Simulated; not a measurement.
# Te2Mo (2H monolayer): converging the G0W0 gap, part 2 of 2

Aim: see how the G0W0 gap of Te2Mo (2H monolayer) on PBE moves with empty bands and screening cutoff, and what each rung costs.

G0W0 on PBE, plane waves, PAW. Known limits of the many-body steps: not at the basis limit; coarse mesh for a sheet; no spin-orbit coupling.

So far. Step 4 (871 empty bands, screening to 110 eV): Against the run with 9×9×1 mesh, 405 empty bands, screening to 66 eV, the gap moves by +0.006 eV.

### 5. 1601 empty bands, screening to 165 eV

Input file input.yaml:

```yaml
crystal:
  lattice:
    - [3.5550178363, 0.0, 0.0]
    - [-1.7775089182, 3.0787357571, 0.0]
    - [0.0, 0.0, 30.4]
  atoms:
    - { symbol: Mo, position: [0.3333333333, 0.6666666667, 0.5] }
    - { symbol: Te, position: [0.6666666667, 0.3333333333, 0.5594686411] }
    - { symbol: Te, position: [0.6666666667, 0.3333333333, 0.4405313589] }
  periodic: [true, true, false]
kpoints:
  mp_grid: { grid: [9, 9, 1] }
hamiltonian:
  xc: pbe
scf:
  occupations: { method: fixed }
gw:
  n_empty_bands: 1601
  ecut_chi: 165.0
  qp_bands: [v2, c2]
  qp_kpoints: band_edges
  screening: { model: contour_deformation }
```

Started as:

```console
dft run input.yaml --threads 3 --pin off --max-ram 92160MiB --backend cuda --events-out ev --progress --plain --runs-dir out --devices 1 --max-vram 13GiB
```

Numbers of over 12 decimals in the logs are rounded to 6 here.

Output:

```text
GPUs: using 1 of 1 available (devices: 1).
[...]
GPU FFT provider: cuFFT
GPU libraries: cuBLAS 13.8.2, cuFFT 12.4.0, cuSOLVER 12.3.4
Crystal: 3 atoms, lattice volume = 332.727 Å³
Basis set: ecut = 420 eV, 6407 PW (Γ)
Bands: 28, of which v1, the nominal top of the filled ones, is band 23 counted from 1 (22 counted from 0)
Symmetry: 12 space group operations
[...]
k-points: 12 of 81 (time reversal used)
[...]
1    25     -2.3893   -12.3108    -4.0985   -16.5456  0.6740    -2.2513    -2.2530  root
[...]
11    22     -6.5923   -18.2883     1.6645   -16.1415  0.6784    -7.0906    -7.0747  root
    11    23     -4.8694   -18.2090    -0.0768   -18.1071  0.6822    -5.0490    -5.0480  root
    11    24     -3.7917   -15.3738    -3.8578   -19.5768  0.6746    -3.4419    -3.4465  root
    11    25     -2.9895   -12.8799    -3.9821   -17.1910  0.7033    -2.6559    -2.6604  root
[key lines of the parts left out:]
SCF converged after 7 iterations
Free energy (F): -18916.729437 eV
Fermi energy:    -4.869433 eV
```

The job ended after 6.4 min (1 × NVIDIA H100 80GB HBM3 (shared by 6 runs) with 3 threads of AMD EPYC 7R13 (Zen 3), shared host; peak memory 9.7 GiB).

This step gave:

| Item | Value |
| --- | --- |
| bands summed | 1624 |
| plane waves in the screening matrix | 1623 |
| G0W0 gap on the mesh | 1.602 eV |
| k of the valence top | 0.3333, 0.3333, 0 |
| k of the conduction bottom | 0.3333, 0.3333, 0 |
| starting gap on the mesh | 1.078 eV |
| least direct G0W0 gap on the computed points | 1.602 eV |

Against the run with 9×9×1 mesh, 871 empty bands, screening to 110 eV, the gap moves by −0.002 eV.

### 6. Changing the k mesh: 6×6×1 mesh, 405 empty bands, screening to 66 eV

A second mesh at equal bands and cutoff isolates the sampling error. Bands and cutoff differ from the step before, so it is read against an earlier run that matches them.

Edit input.yaml of step 5 so:

```diff
@@ -11,3 +11,3 @@
 kpoints:
-  mp_grid: { grid: [9, 9, 1] }
+  mp_grid: { grid: [6, 6, 1] }
 hamiltonian:
@@ -17,4 +17,4 @@
 gw:
-  n_empty_bands: 1601
-  ecut_chi: 165.0
+  n_empty_bands: 405
+  ecut_chi: 66.0
   qp_bands: [v2, c2]
```

Output:

```text
GPUs: using 1 of 1 available (devices: 1).
[...]
GPU FFT provider: cuFFT
GPU libraries: cuBLAS 13.8.2, cuFFT 12.4.0, cuSOLVER 12.3.4
Crystal: 3 atoms, lattice volume = 332.727 Å³
Basis set: ecut = 420 eV, 6407 PW (Γ)
Bands: 28, of which v1, the nominal top of the filled ones, is band 23 counted from 1 (22 counted from 0)
Symmetry: 12 space group operations
[...]
k-points: 7 of 36 (time reversal used)
[...]
1    25     -2.7125   -13.1616    -3.6861   -17.4285  0.7074    -2.1113    -2.1317  root
[...]
6    22     -6.5927   -18.2794     1.9790   -16.1420  0.6768    -6.7525    -6.7511  root
     6    23     -4.8691   -18.2844     0.3017   -18.1072  0.6847    -4.7451    -4.7446  root
     6    24     -3.7931   -15.2967    -3.6464   -19.5772  0.6796    -3.1366    -3.1591  root
     6    25     -2.9903   -12.8796    -3.7392   -17.1910  0.7030    -2.3991    -2.4182  root
[key lines of the parts left out:]
SCF converged after 7 iterations
Free energy (F): -18916.727733 eV
Fermi energy:    -4.869109 eV
```

It took 29 s on 1 × NVIDIA H100 80GB HBM3 (shared by 6 runs) with 3 threads; peak memory 1.7 GiB.

Numbers from this step:

```yaml
bands_summed: 428
plane_waves_in_the_screening_matrix: 419
g0w0_gap_on_the_mesh: 1.585 eV
k_of_the_valence_top: 0.3333, 0.3333, 0
k_of_the_conduction_bottom: 0.3333, 0.3333, 0
starting_gap_on_the_mesh: 1.076 eV
least_direct_g0w0_gap_on_the_computed_points: 1.585 eV
```

Against the run with 9×9×1 mesh, 405 empty bands, screening to 66 eV, the gap moves by −0.013 eV.

### 7. Changing the k mesh: 3×3×1 mesh, 405 empty bands, screening to 66 eV

Edit input.yaml of step 6 so:

```diff
@@ -11,3 +11,3 @@
 kpoints:
-  mp_grid: { grid: [6, 6, 1] }
+  mp_grid: { grid: [3, 3, 1] }
 hamiltonian:
```

Output:

```text
GPUs: using 1 of 1 available (devices: 1).
[...]
GPU FFT provider: cuFFT
GPU libraries: cuBLAS 13.8.2, cuFFT 12.4.0, cuSOLVER 12.3.4
Crystal: 3 atoms, lattice volume = 332.727 Å³
Basis set: ecut = 420 eV, 6407 PW (Γ)
Bands: 28, of which v1, the nominal top of the filled ones, is band 23 counted from 1 (22 counted from 0)
Symmetry: 12 space group operations
[...]
k-points: 3 of 9 (time reversal used)
[...]
1    24     -3.3078   -13.5225    -4.0087   -17.9707  0.6504    -2.8478    -2.8683  root
     1    25     -3.0344   -14.3817    -3.8162   -18.6702  0.6509    -2.5366    -2.5622  root
     2    22     -6.5552   -18.1732     2.0586   -16.0746  0.6476    -6.5953    -6.5951  root
     2    23     -4.7160   -18.6509     0.8027   -18.0215  0.6492    -4.5448    -4.5428  root
     2    24     -3.6860   -14.6575    -4.3424   -19.5513  0.6417    -3.0997    -3.1345  root
     2    25     -2.9278   -12.8955    -3.8647   -17.1825  0.6679    -2.4876    -2.5056  root
[key lines of the parts left out:]
SCF converged after 8 iterations
Free energy (F): -18916.844192 eV
Fermi energy:    -4.715988 eV
```

The job ended after 13 s (1 × NVIDIA H100 80GB HBM3 (shared by 6 runs) with 3 threads; peak memory 1.4 GiB; 14 s of CPU time).

This step gave:

- bands summed: 428
- plane waves in the screening matrix: 419
- G0W0 gap on the mesh: 1.408 eV
- k of the valence top: 0.3333, 0.3333, 0
- k of the conduction bottom: 0.3333, 0.3333, 0
- starting gap on the mesh: 1.030 eV
- least direct G0W0 gap on the computed points: 1.408 eV

Against the run with 6×6×1 mesh, 405 empty bands, screening to 66 eV, the gap moves by −0.18 eV, while the start moved by −0.05 eV.

### 8. Changing the k mesh: 12×12×1 mesh, 405 empty bands, screening to 66 eV

Edit input.yaml of step 7 so:

```diff
@@ -11,3 +11,3 @@
 kpoints:
-  mp_grid: { grid: [3, 3, 1] }
+  mp_grid: { grid: [12, 12, 1] }
 hamiltonian:
```

Output:

```text
GPUs: using 1 of 1 available (devices: 1).
[...]
GPU FFT provider: cuFFT
GPU libraries: cuBLAS 13.8.2, cuFFT 12.4.0, cuSOLVER 12.3.4
Crystal: 3 atoms, lattice volume = 332.727 Å³
Basis set: ecut = 420 eV, 6407 PW (Γ)
Bands: 28, of which v1, the nominal top of the filled ones, is band 23 counted from 1 (22 counted from 0)
Symmetry: 12 space group operations
[...]
k-points: 19 of 144 (time reversal used)
[...]
1    25     -2.1008   -12.3242    -3.8738   -16.6369  0.6658    -1.6548    -1.6617  root
[...]
18    22     -6.5922   -18.2901     1.9731   -16.1415  0.6809    -6.7697    -6.7677  root
    18    23     -4.8695   -18.1901     0.2055   -18.1073  0.6895    -4.7471    -4.7467  root
    18    24     -3.7917   -15.3945    -3.5395   -19.5769  0.6847    -3.1306    -3.1488  root
    18    25     -2.9895   -12.8796    -3.7148   -17.1911  0.7075    -2.3759    -2.3928  root
[key lines of the parts left out:]
SCF converged after 7 iterations
Free energy (F): -18916.729429 eV
Fermi energy:    -4.869503 eV
```

The job ended after 3.1 min (1 × NVIDIA H100 80GB HBM3 (shared by 6 runs) with 3 threads; peak memory 2.8 GiB; 5 min of CPU time).

Numbers from this step:

```
bands summed                                 : 428
plane waves in the screening matrix          : 419
G0W0 gap on the mesh                         : 1.598 eV
k of the valence top                         : 0.3333, 0.3333, 0
k of the conduction bottom                   : 0.3333, 0.3333, 0
starting gap on the mesh                     : 1.078 eV
least direct G0W0 gap on the computed points : 1.598 eV
```

Against the run with 3×3×1 mesh, 405 empty bands, screening to 66 eV, the gap moves by +0.19 eV, while the start moved by +0.05 eV.

### 9. Side by side

Times are wall times on 1 × NVIDIA H100 80GB HBM3 (shared by 6 runs) with 3 threads of AMD EPYC 7R13 (Zen 3), shared host, good to a factor of about two.

```tsv
mesh	files	frequency	bands summed	cutoff (eV)	start (eV)	G0W0 (eV)	time	host memory (GiB)
9×9×1	default PAW	contour deformation	166	33	1.078	1.578	30 s	1.4
9×9×1	default PAW	contour deformation	428	66	1.078	1.598	74 s	2.2
9×9×1	default PAW	contour deformation	894	110	1.078	1.604	2.2 min	4.3
9×9×1	default PAW	contour deformation	1624	165	1.078	1.602	6.4 min	9.7
6×6×1	default PAW	contour deformation	428	66	1.076	1.585	29 s	1.7
3×3×1	default PAW	contour deformation	428	66	1.030	1.408	13 s	1.4
12×12×1	default PAW	contour deformation	428	66	1.078	1.598	3.1 min	2.8
```

The parts of the quasiparticle energy at the two band edges (eV; QP = start + Σx + Σc − Vxc):

```tsv
run	edge	start	Σx	Σc	Vxc	Z	QP
166 bands	valence top	-4.87	-18.21	0.59	-18.11	0.70	-4.38
166 bands	conduction bottom	-3.79	-15.37	-3.21	-19.58	0.69	-2.80
428 bands	valence top	-4.87	-18.21	0.22	-18.11	0.69	-4.75
428 bands	conduction bottom	-3.79	-15.37	-3.56	-19.58	0.68	-3.15
894 bands	valence top	-4.87	-18.21	0.03	-18.11	0.68	-4.94
894 bands	conduction bottom	-3.79	-15.37	-3.75	-19.58	0.68	-3.34
1624 bands	valence top	-4.87	-18.21	-0.08	-18.11	0.68	-5.05
1624 bands	conduction bottom	-3.79	-15.37	-3.86	-19.58	0.67	-3.45
```

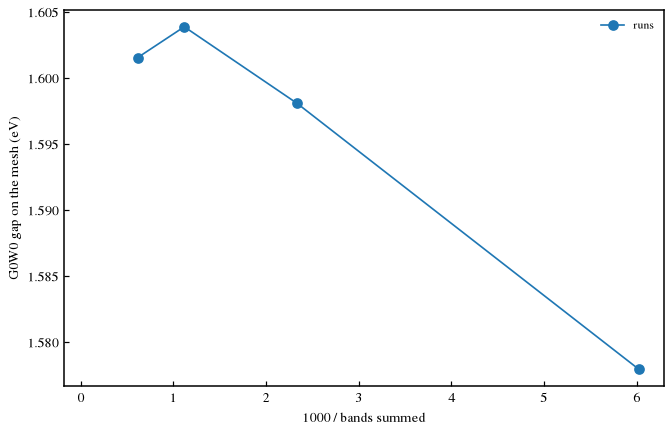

The gap against one over the number of bands.

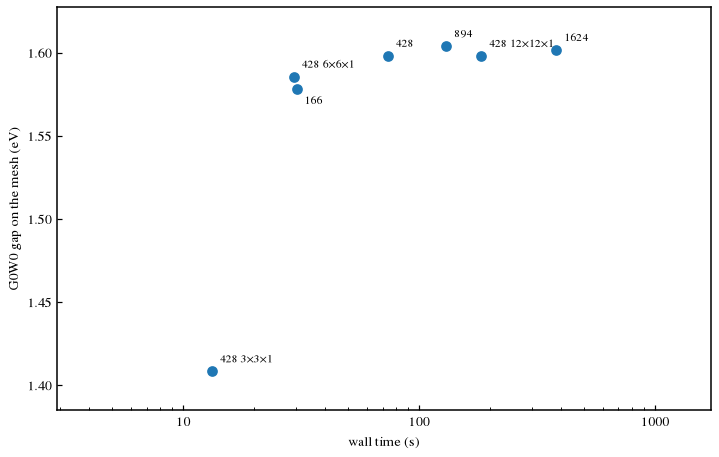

Result against wall time.

### 10. Results

| Item | Value |
| --- | --- |
| 166 bands, 33 eV | 1.578 eV |
| 428 bands, 66 eV | 1.598 eV |
| 894 bands, 110 eV | 1.604 eV |
| 1624 bands, 165 eV | 1.602 eV |
| mesh and start | 9×9×1, PBE |

What this shows: From 166 to 1624 bands the gap moves by +0.02 eV while the time grows 13-fold. Σc changes by −0.67 eV at the valence top and −0.65 eV at the conduction bottom, so the levels themselves move more than the gap between them. The gap turns back along the series, so no limit is drawn from it. On the 6×6×1 mesh in place of 9×9×1 the gap differs by −0.01 eV, of which −0.002 eV is already in the start. On the 3×3×1 mesh in place of 9×9×1 the gap differs by −0.19 eV, of which −0.05 eV is already in the start. On the 12×12×1 mesh in place of 9×9×1 the gap differs by −0.0001 eV, of which +0.0001 eV is already in the start. The mesh in the plane is coarse for a sheet; gap and any exciton binding can still move on denser ones. The many-body steps are scalar-relativistic: spin-orbit coupling is not in them.

[Paths, hosts, dates, memory and timing lines, banners, echoed tables and standing remarks are left out of the program output.]

[Logs are printed without paths, hosts, clocks, repeated set-up lines and the standing remarks that a program may print on its own settings, such as how far it seeks lower states.]

[Runs of the session that timed out or met a known fault of the program may be left out.]

[Cells called generated may have been cut or substituted from an entry of the Crystallography Open Database or the Materials Project.]

[Hosts, paths, dates, database ids (printed as entryN), source tags and the programs' standing remarks are cut or masked in the printed files.]
